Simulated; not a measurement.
# Run report: AlH4F, molecular dynamics (part 1 of 4)

- system: AlH4F
- method: RKS B3LYP-D4/6-31G*

It belongs to a series of runs on one base structure; here: dynamics from the highest image of the converged band.

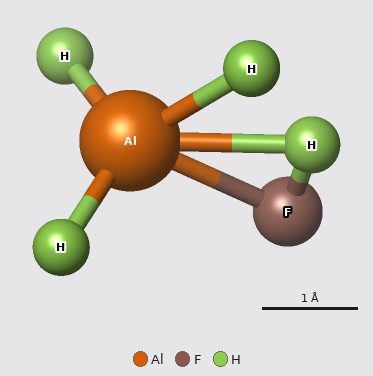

Figure 1. The structure as given in the input (ball-and-stick view, seen at a tilt). Sticks mark near contacts.

The input:
```yaml
crystal:
  periodic: [false, false, false]
  atoms:
    - { symbol: Al, position_ang: [0.014122, -0.287993, -0.096931] }
    - { symbol: F, position_ang: [0.020062, -0.161106, 1.861926] }
    - { symbol: H, position_ang: [1.402455, 0.241454, -0.637712] }
    - { symbol: H, position_ang: [-1.404959, 0.166803, -0.625677] }
    - { symbol: H, position_ang: [0.058853, -1.871909, 0.498869] }
    - { symbol: H, position_ang: [0.045365, -1.17075, 1.600726] }
basis:
  gaussian: { orbitals: "6-31G*" }
hamiltonian:
  xc: b3lyp
  dispersion: d4
md:
  timestep: 0.5
  n_steps: 200
  ensemble: nve
  temperature: 100.0
  initial_velocities: maxwell_boltzmann
  seed: 7912
```

Run as:
```bash
dft run input.yaml --threads 1 --pin off --max-ram 2048MiB --backend cpu --events-out ev --progress --plain --runs-dir out
```

What the program printed:
```
Engine: dft, aarch64-unknown-linux-gnu
Functional definition: B3LYP
  parameter a0 = 0.2
  parameter ax = 0.72
  parameter ac = 0.81
  exchange = (1 - a0 - ax)*slater_x + ax*b88_x + a0*exact_x
  correlation = (1 - ac)*vwn_rpa_c + ac*lyp_c
442 factors; integrals over basis functions are off by at most 5.9e-4 eV
mean field evaluation 1: about -9377.4078 eV, gradient 2.4e1 eV
mean field evaluation 2: about -9376.7962 eV, gradient 3.4e1 eV
mean field evaluation 4: about -9378.4227 eV, gradient 3.0e-1 eV
mean field evaluation 8: about -9378.4230 eV, gradient 3.7e-3 eV
mean field -9378.42296842 eV, -344.6506871660 hartree, gradient 1.8e-5 eV, S^2 0.000000; 0 other end points of the search recorded, 0 dependent functions left out
the calculation of the forces begins
reference -9378.42320146 eV, -344.6506957301 hartree; 13, 13 occupied and 29, 29 virtual orbitals, 442 factors
md step     0: t =     0.00 fs  T =   100.0 K  F+E_penalty+E_count = -9378.51486281 eV  E_kin = 0.051704 eV  conserved = -9378.46315881 eV  (20 SCF iters)
these checks for a lower state are left out or cut short: starts, cluster_reference, orbital_swaps, neighbouring_geometries, increment
442 factors; integrals over basis functions are off by at most 5.9e-4 eV
mean field evaluation 16: about -9378.4220 eV, gradient 4.4e-4 eV
mean field -9378.42196804 eV, -344.6506504029 hartree, gradient 6.5e-6 eV, S^2 0.000000; 0 other end points of the search recorded, 0 dependent functions left out
the calculation of the forces begins
reference -9378.42220120 eV, -344.6506589712 hartree; 13, 13 occupied and 29, 29 virtual orbitals, 442 factors
md step     1: t =     0.50 fs  T =    98.0 K  F+E_penalty+E_count = -9378.51383854 eV  E_kin = 0.050690 eV  conserved = -9378.46314818 eV  (19 SCF iters)
[... from here on the SCF iterations and repeated set-up lines of each step are left out, up to the last step ...]
md step     2: t =     1.00 fs  T =    92.2 K  F+E_penalty+E_count = -9378.51079260 eV  E_kin = 0.047670 eV  conserved = -9378.46312270 eV  (19 SCF iters)
md step     3: t =     1.50 fs  T =    83.2 K  F+E_penalty+E_count = -9378.50612315 eV  E_kin = 0.043037 eV  conserved = -9378.46308576 eV  (19 SCF iters)
md step     4: t =     2.00 fs  T =    72.3 K  F+E_penalty+E_count = -9378.50041083 eV  E_kin = 0.037369 eV  conserved = -9378.46304222 eV  (19 SCF iters)
md step     5: t =     2.50 fs  T =    60.6 K  F+E_penalty+E_count = -9378.49434199 eV  E_kin = 0.031344 eV  conserved = -9378.46299769 eV  (19 SCF iters)
md step     6: t =     3.00 fs  T =    49.6 K  F+E_penalty+E_count = -9378.48862030 eV  E_kin = 0.025663 eV  conserved = -9378.46295774 eV  (19 SCF iters)
md step     7: t =     3.50 fs  T =    40.5 K  F+E_penalty+E_count = -9378.48387818 eV  E_kin = 0.020951 eV  conserved = -9378.46292726 eV  (19 SCF iters)
md step     8: t =     4.00 fs  T =    34.2 K  F+E_penalty+E_count = -9378.48059889 eV  E_kin = 0.017689 eV  conserved = -9378.46290980 eV  (19 SCF iters)
md step     9: t =     4.50 fs  T =    31.2 K  F+E_penalty+E_count = -9378.47906013 eV  E_kin = 0.016153 eV  conserved = -9378.46290707 eV  (19 SCF iters)
md step    10: t =     5.00 fs  T =    31.7 K  F+E_penalty+E_count = -9378.47930670 eV  E_kin = 0.016388 eV  conserved = -9378.46291875 eV  (19 SCF iters)
md step    11: t =     5.50 fs  T =    35.2 K  F+E_penalty+E_count = -9378.48115533 eV  E_kin = 0.018213 eV  conserved = -9378.46294267 eV  (19 SCF iters)
md step    12: t =     6.00 fs  T =    41.1 K  F+E_penalty+E_count = -9378.48422963 eV  E_kin = 0.021255 eV  conserved = -9378.46297500 eV  (19 SCF iters)
md step    13: t =     6.50 fs  T =    48.4 K  F+E_penalty+E_count = -9378.48801909 eV  E_kin = 0.025008 eV  conserved = -9378.46301123 eV  (19 SCF iters)
md step    14: t =     7.00 fs  T =    55.9 K  F+E_penalty+E_count = -9378.49195149 eV  E_kin = 0.028905 eV  conserved = -9378.46304661 eV  (19 SCF iters)
md step    15: t =     7.50 fs  T =    62.6 K  F+E_penalty+E_count = -9378.49546826 eV  E_kin = 0.032391 eV  conserved = -9378.46307687 eV  (19 SCF iters)
md step    16: t =     8.00 fs  T =    67.7 K  F+E_penalty+E_count = -9378.49809245 eV  E_kin = 0.034994 eV  conserved = -9378.46309877 eV  (18 SCF iters)
md step    17: t =     8.50 fs  T =    70.3 K  F+E_penalty+E_count = -9378.49948148 eV  E_kin = 0.036371 eV  conserved = -9378.46311015 eV  (18 SCF iters)
md step    18: t =     9.00 fs  T =    70.3 K  F+E_penalty+E_count = -9378.49946098 eV  E_kin = 0.036351 eV  conserved = -9378.46311022 eV  (18 SCF iters)
md step    19: t =     9.50 fs  T =    67.6 K  F+E_penalty+E_count = -9378.49803786 eV  E_kin = 0.034939 eV  conserved = -9378.46309933 eV  (18 SCF iters)
md step    20: t =    10.00 fs  T =    62.5 K  F+E_penalty+E_count = -9378.49539444 eV  E_kin = 0.032316 eV  conserved = -9378.46307886 eV  (18 SCF iters)
md step    21: t =    10.50 fs  T =    55.7 K  F+E_penalty+E_count = -9378.49186573 eV  E_kin = 0.028815 eV  conserved = -9378.46305108 eV  (21 SCF iters)
md step    22: t =    11.00 fs  T =    48.1 K  F+E_penalty+E_count = -9378.48790241 eV  E_kin = 0.024883 eV  conserved = -9378.46301907 eV  (18 SCF iters)
md step    23: t =    11.50 fs  T =    40.7 K  F+E_penalty+E_count = -9378.48402124 eV  E_kin = 0.021035 eV  conserved = -9378.46298649 eV  (18 SCF iters)
md step    24: t =    12.00 fs  T =    34.4 K  F+E_penalty+E_count = -9378.48074610 eV  E_kin = 0.017789 eV  conserved = -9378.46295737 eV  (18 SCF iters)
md step    25: t =    12.50 fs  T =    30.2 K  F+E_penalty+E_count = -9378.47854407 eV  E_kin = 0.015608 eV  conserved = -9378.46293563 eV  (18 SCF iters)
md step    26: t =    13.00 fs  T =    28.7 K  F+E_penalty+E_count = -9378.47776386 eV  E_kin = 0.014839 eV  conserved = -9378.46292441 eV  (18 SCF iters)
md step    27: t =    13.50 fs  T =    30.3 K  F+E_penalty+E_count = -9378.47858594 eV  E_kin = 0.015660 eV  conserved = -9378.46292558 eV  (18 SCF iters)
md step    28: t =    14.00 fs  T =    34.9 K  F+E_penalty+E_count = -9378.48099350 eV  E_kin = 0.018054 eV  conserved = -9378.46293943 eV  (17 SCF iters)
md step    29: t =    14.50 fs  T =    42.2 K  F+E_penalty+E_count = -9378.48476953 eV  E_kin = 0.021805 eV  conserved = -9378.46296403 eV  (18 SCF iters)
md step    30: t =    15.00 fs  T =    51.3 K  F+E_penalty+E_count = -9378.48952382 eV  E_kin = 0.026528 eV  conserved = -9378.46299627 eV  (18 SCF iters)
md step    31: t =    15.50 fs  T =    61.3 K  F+E_penalty+E_count = -9378.49474362 eV  E_kin = 0.031712 eV  conserved = -9378.46303180 eV  (18 SCF iters)
md step    32: t =    16.00 fs  T =    71.2 K  F+E_penalty+E_count = -9378.49986259 eV  E_kin = 0.036797 eV  conserved = -9378.46306575 eV  (18 SCF iters)
md step    33: t =    16.50 fs  T =    79.8 K  F+E_penalty+E_count = -9378.50433814 eV  E_kin = 0.041245 eV  conserved = -9378.46309349 eV  (18 SCF iters)
md step    34: t =    17.00 fs  T =    86.3 K  F+E_penalty+E_count = -9378.50772639 eV  E_kin = 0.044615 eV  conserved = -9378.46311098 eV  (18 SCF iters)
md step    35: t =    17.50 fs  T =    90.2 K  F+E_penalty+E_count = -9378.50974567 eV  E_kin = 0.046630 eV  conserved = -9378.46311565 eV  (18 SCF iters)
md step    36: t =    18.00 fs  T =    91.3 K  F+E_penalty+E_count = -9378.51031805 eV  E_kin = 0.047211 eV  conserved = -9378.46310669 eV  (18 SCF iters)
md step    37: t =    18.50 fs  T =    89.9 K  F+E_penalty+E_count = -9378.50958145 eV  E_kin = 0.046496 eV  conserved = -9378.46308536 eV  (18 SCF iters)
md step    38: t =    19.00 fs  T =    86.7 K  F+E_penalty+E_count = -9378.50786829 eV  E_kin = 0.044813 eV  conserved = -9378.46305537 eV  (18 SCF iters)
md step    39: t =    19.50 fs  T =    82.4 K  F+E_penalty+E_count = -9378.50564948 eV  E_kin = 0.042628 eV  conserved = -9378.46302168 eV  (18 SCF iters)
md step    40: t =    20.00 fs  T =    78.3 K  F+E_penalty+E_count = -9378.50345474 eV  E_kin = 0.040465 eV  conserved = -9378.46299005 eV  (18 SCF iters)
md step    41: t =    20.50 fs  T =    75.1 K  F+E_penalty+E_count = -9378.50178177 eV  E_kin = 0.038816 eV  conserved = -9378.46296562 eV  (18 SCF iters)
md step    42: t =    21.00 fs  T =    73.6 K  F+E_penalty+E_count = -9378.50101453 eV  E_kin = 0.038062 eV  conserved = -9378.46295207 eV  (18 SCF iters)
md step    43: t =    21.50 fs  T =    74.3 K  F+E_penalty+E_count = -9378.50136622 eV  E_kin = 0.038416 eV  conserved = -9378.46295056 eV  (18 SCF iters)
md step    44: t =    22.00 fs  T =    77.2 K  F+E_penalty+E_count = -9378.50285908 eV  E_kin = 0.039899 eV  conserved = -9378.46296027 eV  (18 SCF iters)
md step    45: t =    22.50 fs  T =    81.9 K  F+E_penalty+E_count = -9378.50533920 eV  E_kin = 0.042361 eV  conserved = -9378.46297834 eV  (21 SCF iters)
md step    46: t =    23.00 fs  T =    88.0 K  F+E_penalty+E_count = -9378.50851997 eV  E_kin = 0.045519 eV  conserved = -9378.46300114 eV  (18 SCF iters)
md step    47: t =    23.50 fs  T =    94.8 K  F+E_penalty+E_count = -9378.51203932 eV  E_kin = 0.049014 eV  conserved = -9378.46302501 eV  (18 SCF iters)
md step    48: t =    24.00 fs  T =   101.5 K  F+E_penalty+E_count = -9378.51551746 eV  E_kin = 0.052471 eV  conserved = -9378.46304691 eV  (18 SCF iters)
md step    49: t =    24.50 fs  T =   107.4 K  F+E_penalty+E_count = -9378.51860562 eV  E_kin = 0.055541 eV  conserved = -9378.46306466 eV  (18 SCF iters)
md step    50: t =    25.00 fs  T =   112.1 K  F+E_penalty+E_count = -9378.52102098 eV  E_kin = 0.057944 eV  conserved = -9378.46307698 eV  (19 SCF iters)
md step    51: t =    25.50 fs  T =   115.0 K  F+E_penalty+E_count = -9378.52256833 eV  E_kin = 0.059485 eV  conserved = -9378.46308315 eV  (19 SCF iters)
md step    52: t =    26.00 fs  T =   116.2 K  F+E_penalty+E_count = -9378.52315162 eV  E_kin = 0.060069 eV  conserved = -9378.46308288 eV  (19 SCF iters)
md step    53: t =    26.50 fs  T =   115.5 K  F+E_penalty+E_count = -9378.52277885 eV  E_kin = 0.059703 eV  conserved = -9378.46307612 eV  (19 SCF iters)
md step    54: t =    27.00 fs  T =   113.1 K  F+E_penalty+E_count = -9378.52156272 eV  E_kin = 0.058500 eV  conserved = -9378.46306307 eV  (19 SCF iters)
md step    55: t =    27.50 fs  T =   109.6 K  F+E_penalty+E_count = -9378.51971689 eV  E_kin = 0.056672 eV  conserved = -9378.46304440 eV  (19 SCF iters)
md step    56: t =    28.00 fs  T =   105.5 K  F+E_penalty+E_count = -9378.51754510 eV  E_kin = 0.054524 eV  conserved = -9378.46302144 eV  (19 SCF iters)
md step    57: t =    28.50 fs  T =   101.4 K  F+E_penalty+E_count = -9378.51541877 eV  E_kin = 0.052422 eV  conserved = -9378.46299660 eV  (19 SCF iters)
md step    58: t =    29.00 fs  T =    98.2 K  F+E_penalty+E_count = -9378.51373803 eV  E_kin = 0.050765 eV  conserved = -9378.46297343 eV  (19 SCF iters)
md step    59: t =    29.50 fs  T =    96.5 K  F+E_penalty+E_count = -9378.51287498 eV  E_kin = 0.049919 eV  conserved = -9378.46295637 eV  (19 SCF iters)
md step    60: t =    30.00 fs  T =    97.0 K  F+E_penalty+E_count = -9378.51310359 eV  E_kin = 0.050154 eV  conserved = -9378.46294985 eV  (19 SCF iters)
md step    61: t =    30.50 fs  T =    99.7 K  F+E_penalty+E_count = -9378.51453041 eV  E_kin = 0.051573 eV  conserved = -9378.46295712 eV  (19 SCF iters)
md step    62: t =    31.00 fs  T =   104.6 K  F+E_penalty+E_count = -9378.51704607 eV  E_kin = 0.054068 eV  conserved = -9378.46297823 eV  (19 SCF iters)
md step    63: t =    31.50 fs  T =   110.8 K  F+E_penalty+E_count = -9378.52032187 eV  E_kin = 0.057312 eV  conserved = -9378.46301009 eV  (19 SCF iters)
md step    64: t =    32.00 fs  T =   117.6 K  F+E_penalty+E_count = -9378.52386058 eV  E_kin = 0.060814 eV  conserved = -9378.46304624 eV  (19 SCF iters)
md step    65: t =    32.50 fs  T =   123.8 K  F+E_penalty+E_count = -9378.52709731 eV  E_kin = 0.064019 eV  conserved = -9378.46307874 eV  (19 SCF iters)
md step    66: t =    33.00 fs  T =   128.5 K  F+E_penalty+E_count = -9378.52952343 eV  E_kin = 0.066423 eV  conserved = -9378.46310049 eV  (20 SCF iters)
md step    67: t =    33.50 fs  T =   130.9 K  F+E_penalty+E_count = -9378.53079755 eV  E_kin = 0.067690 eV  conserved = -9378.46310732 eV  (20 SCF iters)
md step    68: t =    34.00 fs  T =   131.0 K  F+E_penalty+E_count = -9378.53081125 eV  E_kin = 0.067712 eV  conserved = -9378.46309895 eV  (21 SCF iters)
md step    69: t =    34.50 fs  T =   128.8 K  F+E_penalty+E_count = -9378.52969444 eV  E_kin = 0.066616 eV  conserved = -9378.46307869 eV  (21 SCF iters)
md step    70: t =    35.00 fs  T =   125.2 K  F+E_penalty+E_count = -9378.52776476 eV  E_kin = 0.064713 eV  conserved = -9378.46305193 eV  (21 SCF iters)
md step    71: t =    35.50 fs  T =   120.7 K  F+E_penalty+E_count = -9378.52544239 eV  E_kin = 0.062418 eV  conserved = -9378.46302460 eV  (21 SCF iters)
md step    72: t =    36.00 fs  T =   116.3 K  F+E_penalty+E_count = -9378.52315753 eV  E_kin = 0.060156 eV  conserved = -9378.46300141 eV  (21 SCF iters)
md step    73: t =    36.50 fs  T =   112.7 K  F+E_penalty+E_count = -9378.52127586 eV  E_kin = 0.058291 eV  conserved = -9378.46298487 eV  (22 SCF iters)
md step    74: t =    37.00 fs  T =   110.4 K  F+E_penalty+E_count = -9378.52005786 eV  E_kin = 0.057083 eV  conserved = -9378.46297523 eV  (21 SCF iters)
md step    75: t =    37.50 fs  T =   109.6 K  F+E_penalty+E_count = -9378.51965435 eV  E_kin = 0.056683 eV  conserved = -9378.46297108 eV  (22 SCF iters)
md step    76: t =    38.00 fs  T =   110.5 K  F+E_penalty+E_count = -9378.52012783 eV  E_kin = 0.057157 eV  conserved = -9378.46297060 eV  (21 SCF iters)
md step    77: t =    38.50 fs  T =   113.2 K  F+E_penalty+E_count = -9378.52147974 eV  E_kin = 0.058507 eV  conserved = -9378.46297299 eV  (21 SCF iters)
md step    78: t =    39.00 fs  T =   117.4 K  F+E_penalty+E_count = -9378.52366250 eV  E_kin = 0.060683 eV  conserved = -9378.46297923 eV  (21 SCF iters)
md step    79: t =    39.50 fs  T =   123.0 K  F+E_penalty+E_count = -9378.52656528 eV  E_kin = 0.063574 eV  conserved = -9378.46299153 eV  (21 SCF iters)
md step    80: t =    40.00 fs  T =   129.5 K  F+E_penalty+E_count = -9378.52998150 eV  E_kin = 0.066970 eV  conserved = -9378.46301164 eV  (21 SCF iters)
md step    81: t =    40.50 fs  T =   136.4 K  F+E_penalty+E_count = -9378.53358335 eV  E_kin = 0.070544 eV  conserved = -9378.46303892 eV  (21 SCF iters)
md step    82: t =    41.00 fs  T =   142.9 K  F+E_penalty+E_count = -9378.53693357 eV  E_kin = 0.073864 eV  conserved = -9378.46306954 eV  (22 SCF iters)
md step    83: t =    41.50 fs  T =   147.9 K  F+E_penalty+E_count = -9378.53954827 eV  E_kin = 0.076451 eV  conserved = -9378.46309703 eV  (20 SCF iters)
md step    84: t =    42.00 fs  T =   150.6 K  F+E_penalty+E_count = -9378.54099922 eV  E_kin = 0.077885 eV  conserved = -9378.46311443 eV  (20 SCF iters)
md step    85: t =    42.50 fs  T =   150.7 K  F+E_penalty+E_count = -9378.54102045 eV  E_kin = 0.077903 eV  conserved = -9378.46311721 eV  (20 SCF iters)
md step    86: t =    43.00 fs  T =   147.9 K  F+E_penalty+E_count = -9378.53957884 eV  E_kin = 0.076474 eV  conserved = -9378.46310457 eV  (20 SCF iters)
md step    87: t =    43.50 fs  T =   142.7 K  F+E_penalty+E_count = -9378.53688497 eV  E_kin = 0.073805 eV  conserved = -9378.46307964 eV  (20 SCF iters)
md step    88: t =    44.00 fs  T =   136.0 K  F+E_penalty+E_count = -9378.53334360 eV  E_kin = 0.070296 eV  conserved = -9378.46304801 eV  (19 SCF iters)
md step    89: t =    44.50 fs  T =   128.5 K  F+E_penalty+E_count = -9378.52946407 eV  E_kin = 0.066448 eV  conserved = -9378.46301599 eV  (20 SCF iters)
md step    90: t =    45.00 fs  T =   121.4 K  F+E_penalty+E_count = -9378.52575987 eV  E_kin = 0.062771 eV  conserved = -9378.46298885 eV  (19 SCF iters)
md step    91: t =    45.50 fs  T =   115.5 K  F+E_penalty+E_count = -9378.52266479 eV  E_kin = 0.059695 eV  conserved = -9378.46296975 eV  (19 SCF iters)
md step    92: t =    46.00 fs  T =   111.3 K  F+E_penalty+E_count = -9378.52048329 eV  E_kin = 0.057524 eV  conserved = -9378.46295943 eV  (19 SCF iters)
md step    93: t =    46.50 fs  T =   109.1 K  F+E_penalty+E_count = -9378.51937870 eV  E_kin = 0.056422 eV  conserved = -9378.46295696 eV  (19 SCF iters)
md step    94: t =    47.00 fs  T =   109.1 K  F+E_penalty+E_count = -9378.51938827 eV  E_kin = 0.056427 eV  conserved = -9378.46296094 eV  (19 SCF iters)
md step    95: t =    47.50 fs  T =   111.2 K  F+E_penalty+E_count = -9378.52044493 eV  E_kin = 0.057474 eV  conserved = -9378.46297114 eV  (19 SCF iters)
md step    96: t =    48.00 fs  T =   114.9 K  F+E_penalty+E_count = -9378.52238382 eV  E_kin = 0.059396 eV  conserved = -9378.46298818 eV  (19 SCF iters)
md step    97: t =    48.50 fs  T =   119.8 K  F+E_penalty+E_count = -9378.52492991 eV  E_kin = 0.061916 eV  conserved = -9378.46301350 eV  (19 SCF iters)
md step    98: t =    49.00 fs  T =   125.0 K  F+E_penalty+E_count = -9378.52767881 eV  E_kin = 0.064632 eV  conserved = -9378.46304669 eV  (19 SCF iters)
md step    99: t =    49.50 fs  T =   129.6 K  F+E_penalty+E_count = -9378.53010552 eV  E_kin = 0.067022 eV  conserved = -9378.46308374 eV  (19 SCF iters)
md step   100: t =    50.00 fs  T =   132.5 K  F+E_penalty+E_count = -9378.53162817 eV  E_kin = 0.068511 eV  conserved = -9378.46311703 eV  (19 SCF iters)
md step   101: t =    50.50 fs  T =   132.7 K  F+E_penalty+E_count = -9378.53172645 eV  E_kin = 0.068589 eV  conserved = -9378.46313766 eV  (19 SCF iters)
md step   102: t =    51.00 fs  T =   129.5 K  F+E_penalty+E_count = -9378.53007915 eV  E_kin = 0.066940 eV  conserved = -9378.46313903 eV  (19 SCF iters)
md step   103: t =    51.50 fs  T =   122.9 K  F+E_penalty+E_count = -9378.52666637 eV  E_kin = 0.063547 eV  conserved = -9378.46311968 eV  (19 SCF iters)
md step   104: t =    52.00 fs  T =   113.5 K  F+E_penalty+E_count = -9378.52179376 eV  E_kin = 0.058709 eV  conserved = -9378.46308493 eV  (19 SCF iters)
md step   105: t =    52.50 fs  T =   102.5 K  F+E_penalty+E_count = -9378.51602200 eV  E_kin = 0.052981 eV  conserved = -9378.46304115 eV  (19 SCF iters)
md step   106: t =    53.00 fs  T =    91.0 K  F+E_penalty+E_count = -9378.51004125 eV  E_kin = 0.047042 eV  conserved = -9378.46299903 eV  (19 SCF iters)
md step   107: t =    53.50 fs  T =    80.4 K  F+E_penalty+E_count = -9378.50451548 eV  E_kin = 0.041549 eV  conserved = -9378.46296649 eV  (19 SCF iters)
md step   108: t =    54.00 fs  T =    71.6 K  F+E_penalty+E_count = -9378.49995867 eV  E_kin = 0.037011 eV  conserved = -9378.46294759 eV  (18 SCF iters)
md step   109: t =    54.50 fs  T =    65.2 K  F+E_penalty+E_count = -9378.49666974 eV  E_kin = 0.033727 eV  conserved = -9378.46294226 eV  (18 SCF iters)
```

Run time: the B3LYP-D4/6-31G* dynamics run behind this (6 atoms in its input) needed 2.5 min (wall time) on one thread of Arm Neoverse V2, with a peak memory of 0.086 GiB. The host was shared with other jobs. The program was a development build.
